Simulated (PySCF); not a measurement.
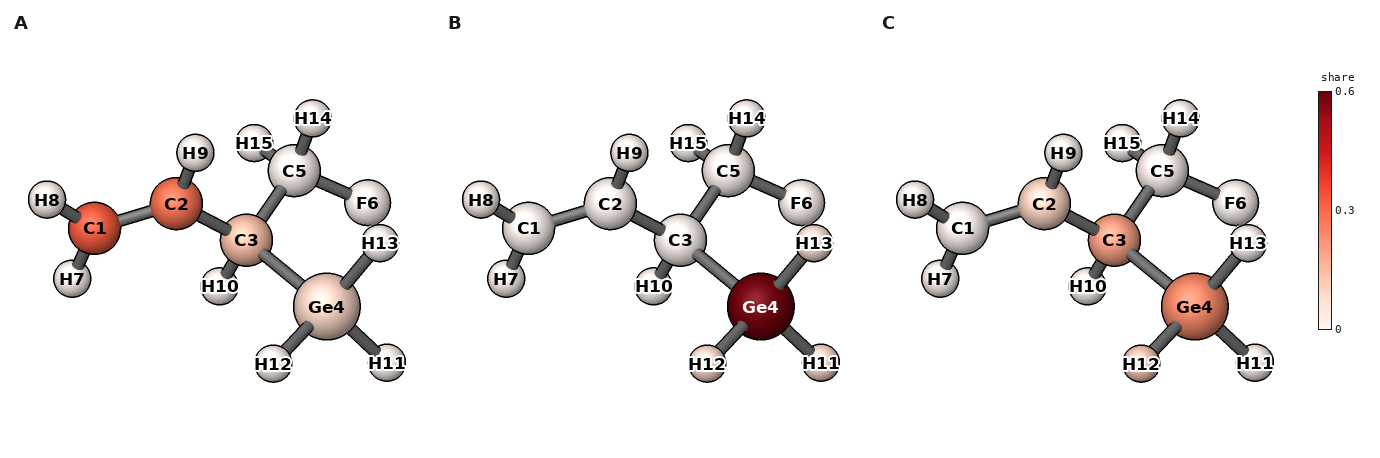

Each panel colours the atoms by their Löwdin share in one orbital (up to four of the largest shares; other atoms are shown as zero). The computed structure is the end point of a PBE0-D3(BJ)/def2-SVP optimisation. No frequency run is at hand to confirm it as a minimum. Level of theory: HF/def2-SVPD (PySCF 2.14.0).

> The panels show the HOMO−1, HOMO, LUMO, in some order. Which is which?

A: HOMO, −9.72 eV; C1 0.32, C2 0.28, C3 0.14, Ge4 0.09
B: LUMO, 2.30 eV; Ge4 0.58, H11 0.08, H12 0.07, H13 0.06
C: HOMO−1, −12.26 eV; Ge4 0.24, C3 0.20, H12 0.11, C2 0.09

Run time: the TDDFT HF/def2-SVPD run behind this (15 atoms in its input) took 25 s of wall time on one thread of Intel Xeon Platinum 8488C, with a peak memory of 0.81 GiB. The host was shared with other jobs.
